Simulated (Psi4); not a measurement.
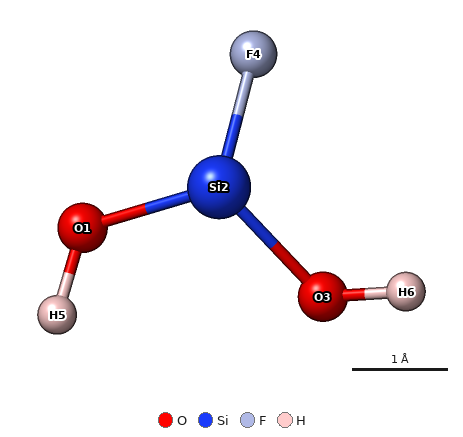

*The structure (ball-and-stick view, seen on its broad side; atoms are numbered from 1 in the order of the input).*

SiH$_{2}$O$_{2}$F: single-point calculation

- system: SiH$_{2}$O$_{2}$F, multiplicity 2
- method: PBE0/aug-cc-pVDZ, UKS (Psi4 1.11)

The geometry comes from this level: PBE0-D4/def2-TZVP.

**Input file (calc.dat)**
```
memory 1600 MB

molecule molecule1 {
  0 2
  O     -0.887300     1.032000    -0.626300
  Si     0.382900     0.026200    -0.446500
  O      0.346300    -0.560700     1.083400
  F      0.159400    -1.133900    -1.516300
  H     -1.051600     1.658800     0.081100
  H      1.092300    -1.086600     1.378500
  symmetry c1
}

set globals {
  basis         aug-cc-pVDZ
  reference     uks
  scf_type      df
  diis_max_vecs 4
}

energy('pbe0')
print_variables()
```

Command:
```bash
psi4 calc.dat calc.out -n 1
```

**The program's output**
```
Psi4 1.11 release

   => Loading Basis Set <=

    Name: AUG-CC-PVDZ
    Role: ORBITAL
    Keyword: BASIS

         ---------------------------------------------------------
                                   SCF
                              UKS Reference
                        1 Threads,   1525 MiB Core
         ---------------------------------------------------------

  ==> Geometry <==

    Molecular point group: c1
    Full point group: C1

    Geometry (in Angstrom), charge = 0, multiplicity = 2:

       Center              X                  Y                   Z               Mass
    ------------   -----------------  -----------------  -----------------  -----------------
         O           -0.950629576071     1.188755820101    -0.224764377859    15.994914619570
         SI           0.319570423929     0.182955820101    -0.044964377859    27.976926534650
         O            0.282970423929    -0.403944179899     1.484935622141    15.994914619570
         F            0.096070423929    -0.977144179899    -1.114764377859    18.998403162730
         H           -1.114929576071     1.815555820101     0.482635622141     1.007825032230
         H            1.028970423929    -0.929844179899     1.780035622141     1.007825032230

  Running in c1 symmetry.

  Rotational constants: A =      0.24984  B =      0.23666  C =      0.13297 [cm^-1]
  Rotational constants: A =   7489.92186  B =   7094.76714  C =   3986.38604 [MHz]
  Nuclear repulsion =  177.531812318365184

  Charge       = 0
  Multiplicity = 2
  Electrons    = 41
  Nalpha       = 21
  Nbeta        = 20

  ==> Algorithm <==

  SCF Algorithm Type is DF.
  DIIS enabled.
  MOM disabled.
  Fractional occupation disabled.
  Guess Type is SAD.
  Energy threshold   = 1.00e-06
  Density threshold  = 1.00e-06
  Integral threshold = 1.00e-12

  ==> Primary Basis <==

  Basis Set: AUG-CC-PVDZ
    Blend: AUG-CC-PVDZ
    Number of shells: 48
    Number of basis functions: 114
    Number of Cartesian functions: 122
    Spherical Harmonics?: true
    Max angular momentum: 2

  ==> DFT Potential <==

   => LibXC <=

    Version 7.1.2

   => Composite Functional: PBE0 <=

    PBE0 Hyb-GGA Exchange-Correlation Functional

    Deriv               =              1
    GGA                 =           TRUE
    Meta                =          FALSE

    Exchange Hybrid     =           TRUE
    MP2 Hybrid          =          FALSE

   => Exchange Functionals <=

    0.7500   Perdew, Burke & Ernzerhof

   => Exact (HF) Exchange <=

    0.2500               HF

   => Correlation Functionals <=

    1.0000   Perdew, Burke & Ernzerhof

   => LibXC Density Thresholds  <==

    XC_HYB_GGA_XC_PBEH:  1.00E-15

   => Molecular Quadrature <=

    Radial Scheme          =       TREUTLER
    Pruning Scheme         =           NONE
    Nuclear Scheme         =       TREUTLER

    Blocking Scheme        =         OCTREE
    BS radius alpha        =              1
    Pruning alpha          =              1
    Radial Points          =             75
    Spherical Points       =            302
    Total Points           =         131802
    Total Blocks           =           1051
    Max Points             =            256
    Max Functions          =            114
    Weights Tolerance      =       1.00E-15

   => Loading Basis Set <=

    Name: (AUG-CC-PVDZ AUX)
    Role: JKFIT
    Keyword: DF_BASIS_SCF

  ==> Integral Setup <==

  DFHelper Memory: AOs need 0.047 GiB; user supplied 0.734 GiB.
  SCF_SUBTYPE=INCORE selected. In-core MEM_DF algorithm will be used.
  Using in-core AOs.

  ==> MemDFJK: Density-Fitted J/K Matrices <==

    J tasked:                   Yes
    K tasked:                   Yes
    wK tasked:                   No
    Memory [MiB]:               751
    Algorithm:                 Core
    Schwarz Cutoff:           1E-12
    Mask sparsity (%):       0.0000
    Fitting Condition:        1E-10

   => Auxiliary Basis Set <=

  Basis Set: (AUG-CC-PVDZ AUX)
    Blend: AUG-CC-PVDZ-JKFIT
    Number of shells: 148
    Number of basis functions: 450
    Number of Cartesian functions: 523
    Spherical Harmonics?: true
    Max angular momentum: 3

  Cached 100.0% of DFT collocation blocks in 0.384 [GiB].

  Minimum eigenvalue in the overlap matrix is 7.5579094899E-04.
  Reciprocal condition number of the overlap matrix is 9.8781376905E-05.
    Using symmetric orthogonalization.

  ==> Pre-Iterations <==

  SCF Guess: Superposition of Atomic Densities via on-the-fly atomic UHF (no occupation information).

   -------------------------
    Irrep   Nso     Nmo
   -------------------------
     A        114     114
   -------------------------
    Total     114     114
   -------------------------

  ==> Iterations <==

                           Total Energy        Delta E     RMS |[F,P]|

   @DF-UKS iter SAD:  -540.11839664137347   -5.40118e+02   0.00000e+00
   @DF-UKS iter   1:  -540.39262417127395   -2.74228e-01   8.52831e-03 DIIS/ADIIS
   @DF-UKS iter   2:  -539.75577410724372    6.36850e-01   1.37995e-02 DIIS/ADIIS
   @DF-UKS iter   3:  -540.73926227796096   -9.83488e-01   8.41574e-04 DIIS/ADIIS
   @DF-UKS iter   4:  -540.74110955978892   -1.84728e-03   6.86288e-04 DIIS/ADIIS
   @DF-UKS iter   5:  -540.74305828706883   -1.94873e-03   1.10781e-04 DIIS/ADIIS
   @DF-UKS iter   6:  -540.74312788760290   -6.96005e-05   2.06433e-05 DIIS
   @DF-UKS iter   7:  -540.74312956001336   -1.67241e-06   1.81863e-05 DIIS
   @DF-UKS iter   8:  -540.74313116827091   -1.60826e-06   3.20187e-06 DIIS
   @DF-UKS iter   9:  -540.74313125821595   -8.99450e-08   1.76226e-06 DIIS
   @DF-UKS iter  10:  -540.74313127241464   -1.41987e-08   1.07540e-06 DIIS
   @DF-UKS iter  11:  -540.74313127861183   -6.19718e-09   4.53876e-07 DIIS
  Energy and wave function converged.

  ==> Post-Iterations <==

   Electrons on quadrature grid:
      Nalpha   =   21.0000030620 ; deviation = 3.062e-06
      Nbeta    =   20.0000028322 ; deviation = 2.832e-06
      Ntotal   =   41.0000058942 ; deviation = 5.894e-06

   @Spin Contamination Metric:   1.607106538E-03
   @S^2 Expected:                7.500000000E-01
   @S^2 Observed:                7.516071065E-01
   @S   Expected:                5.000000000E-01
   @S   Observed:                5.000000000E-01

    Orbital Energies [Eh]
    ---------------------

    Alpha Occupied:

       1A    -66.364385     2A    -24.791065     3A    -19.255069
       4A    -19.250670     5A     -5.422823     6A     -3.757975
       7A     -3.757281     8A     -3.756266     9A     -1.234492
      10A     -1.076629    11A     -1.056169    12A     -0.621680
      13A     -0.565865    14A     -0.527068    15A     -0.471845
      16A     -0.460417    17A     -0.432302    18A     -0.417240
      19A     -0.382694    20A     -0.375773    21A     -0.239653

    Alpha Virtual:

      22A     -0.010769    23A     -0.002195    24A      0.021127
      25A      0.026525    26A      0.046531    27A      0.075078
      28A      0.084527    29A      0.087951    30A      0.103187
      31A      0.129102    32A      0.132703    33A      0.140013
      34A      0.145921    35A      0.169626    36A      0.180546
      37A      0.195761    38A      0.205681    39A      0.222505
      40A      0.241277    41A      0.242052    42A      0.251870
      43A      0.269409    44A      0.288417    45A      0.295701
      46A      0.312382    47A      0.335087    48A      0.343024
      49A      0.371667    50A      0.398266    51A      0.427704
      52A      0.444429    53A      0.459410    54A      0.486253
      55A      0.524204    56A      0.530030    57A      0.550726
      58A      0.573742    59A      0.596693    60A      0.619679
      61A      0.633315    62A      0.733164    63A      0.762994
      64A      0.794024    65A      0.800816    66A      0.850267
      67A      0.904679    68A      0.944636    69A      0.971630
      70A      1.005937    71A      1.045874    72A      1.067734
      73A      1.133364    74A      1.143887    75A      1.188985
      76A      1.243353    77A      1.266168    78A      1.309569
      79A      1.337723    80A      1.363442    81A      1.375369
      82A      1.381244    83A      1.414820    84A      1.421264
      85A      1.507949    86A      1.624091    87A      1.721107
      88A      1.877167    89A      1.903915    90A      1.915916
      91A      2.000497    92A      2.075319    93A      2.152386
      94A      2.168478    95A      2.427886    96A      2.475343
      97A      2.593674    98A      2.685945    99A      2.857857
     100A      3.271172   101A      3.273883   102A      3.284221
     103A      3.286761   104A      3.321230   105A      3.334338
     106A      3.343847   107A      3.397808   108A      3.807189
     109A      3.849111   110A      4.480018   111A      4.490995
     112A      4.580028   113A      4.626516   114A      4.652427

    Beta Occupied:

       1A    -66.361247     2A    -24.788542     3A    -19.251785
       4A    -19.247762     5A     -5.418055     6A     -3.754557
       7A     -3.753546     8A     -3.749314     9A     -1.228372
      10A     -1.069219    11A     -1.048883    12A     -0.614221
      13A     -0.561830    14A     -0.517458    15A     -0.461060
      16A     -0.455766    17A     -0.418850    18A     -0.407768
      19A     -0.377710    20A     -0.368080

    Beta Virtual:

      21A     -0.092172    22A     -0.001711    23A      0.004276
      24A      0.030478    25A      0.040653    26A      0.054519
      27A      0.086315    28A      0.101662    29A      0.104464
      30A      0.115136    31A      0.136839    32A      0.138669
      33A      0.145343    34A      0.153570    35A      0.175436
      36A      0.183085    37A      0.204252    38A      0.209045
      39A      0.227777    40A      0.243859    41A      0.249762
      42A      0.257526    43A      0.278444    44A      0.300217
      45A      0.305641    46A      0.324293    47A      0.350273
      48A      0.355070    49A      0.379662    50A      0.405214
      51A      0.433513    52A      0.453209    53A      0.464444
      54A      0.495452    55A      0.529301    56A      0.537942
      57A      0.565137    58A      0.593472    59A      0.609945
      60A      0.629146    61A      0.659947    62A      0.745021
      63A      0.771094    64A      0.800027    65A      0.808479
      66A      0.858658    67A      0.910915    68A      0.948833
      69A      0.976098    70A      1.017805    71A      1.054124
      72A      1.077254    73A      1.139873    74A      1.150666
      75A      1.193880    76A      1.246713    77A      1.272579
      78A      1.313647    79A      1.341789    80A      1.368254
      81A      1.378979    82A      1.386224    83A      1.418126
      84A      1.431562    85A      1.514711    86A      1.631669
      87A      1.728219    88A      1.879664    89A      1.906115
      90A      1.919255    91A      2.002929    92A      2.079755
      93A      2.154774    94A      2.170615    95A      2.431707
      96A      2.479951    97A      2.597487    98A      2.689124
      99A      2.864778   100A      3.277959   101A      3.280641
     102A      3.290766   103A      3.292673   104A      3.325214
     105A      3.337922   106A      3.349320   107A      3.404290
     108A      3.810125   109A      3.851580   110A      4.483004
     111A      4.494874   112A      4.585898   113A      4.629567
     114A      4.657933

    Final Occupation by Irrep:
              A
    DOCC [    20 ]
    SOCC [     1 ]
    NA   [    21 ]
    NB   [    20 ]

  @DF-UKS Final Energy:  -540.74313127861183

   => Energetics <=

    Nuclear Repulsion Energy =            177.5318123183651835
    One-Electron Energy =               -1102.0903812806591304
    Two-Electron Energy =                 420.9457185776323627
    DFT Exchange-Correlation Energy =     -37.1302808939502711
    Empirical Dispersion Energy =           0.0000000000000000
    VV10 Nonlocal Energy =                  0.0000000000000000
    Total Energy =                       -540.7431312786118269

  UHF NO Occupations:
  HONO-2 :   19  A 1.9999099
  HONO-1 :   20  A 1.9994288
  HONO-0 :   21  A 1.0000000
  LUNO+0 :   22  A 0.0005712
  LUNO+1 :   23  A 0.0000901
  LUNO+2 :   24  A 0.0000569
  LUNO+3 :   25  A 0.0000333

Computation Completed

Properties will be evaluated at   0.000000,   0.000000,   0.000000 [a0]

Properties computed using the SCF density matrix

 Multipole Moments:

 ------------------------------------------------------------------------------------
     Multipole            Electronic (a.u.)      Nuclear  (a.u.)        Total (a.u.)
 ------------------------------------------------------------------------------------

 L = 1.  Multiply by 2.5417464519 to convert [e a0] to [Debye]
 Dipole X            :          0.6781714           -0.1674536            0.5107178
 Dipole Y            :         -1.4298654            1.7598804            0.3300151
 Dipole Z            :         -2.3849336            3.1778778            0.7929442
 Magnitude           :                                                    0.9992513

 ------------------------------------------------------------------------------------

	total time  =          7 seconds =       0.12 minutes

  Variable Map:
  ----------------------------------------------------------------------------
  "CURRENT ENERGY"              =>    -540.743131278612
  "CURRENT REFERENCE ENERGY"    =>    -540.743131278612
  "DD SOLVATION ENERGY"         =>       0.000000000000
  "DFT FUNCTIONAL TOTAL ENERGY" =>    -540.743131278612
  "DFT TOTAL ENERGY"            =>    -540.743131278612
  "DFT VV10 ENERGY"             =>       0.000000000000
  "DFT XC ENERGY"               =>     -37.130280893950
  "GRID ELECTRONS ALPHA"        =>      21.000003061969
  "GRID ELECTRONS BETA"         =>      20.000002832199
  "GRID ELECTRONS TOTAL"        =>      41.000005894167
  "NUCLEAR REPULSION ENERGY"    =>     177.531812318365
  "ONE-ELECTRON ENERGY"         =>   -1102.090381280659
  "PCM POLARIZATION ENERGY"     =>       0.000000000000
  "PE ENERGY"                   =>       0.000000000000
  "SCF ITERATION ENERGY"        =>    -540.743131278612
  "SCF ITERATIONS"              =>      11.000000000000
  "SCF TOTAL ENERGY"            =>    -540.743131278612
  "TWO-ELECTRON ENERGY"         =>     420.945718577632
  "XC GRID RADIAL POINTS"       =>      75.000000000000
  "XC GRID SPHERICAL POINTS"    =>     302.000000000000
  "XC GRID TOTAL POINTS"        =>  131802.000000000000

  Array Variable Map:
  ----------------------------------------------------------------------------
  "CURRENT DIPOLE"              =>       0.510717830796 ... 0.792944206370 1 by 3
  "SCF DIPOLE"                  =>       0.510717830796 ... 0.792944206370 1 by 3
  "SCF TOTAL ENERGIES"          =>    -540.118396641373 ... -540.743131278612 1 by 12

    Psi4 run time: 0:00:07.34
```

**Summary**

- outcome: converged
- total energy: −540.743131 hartree
- basis functions: 114
- ⟨S²⟩: 0.752
- dipole moment: 2.54 D
- hardware: 1 thread of Intel Xeon (Granite Rapids), 64 GiB of memory available, shared host
- wall time: 8.4 s
- peak memory: 0.68 GiB
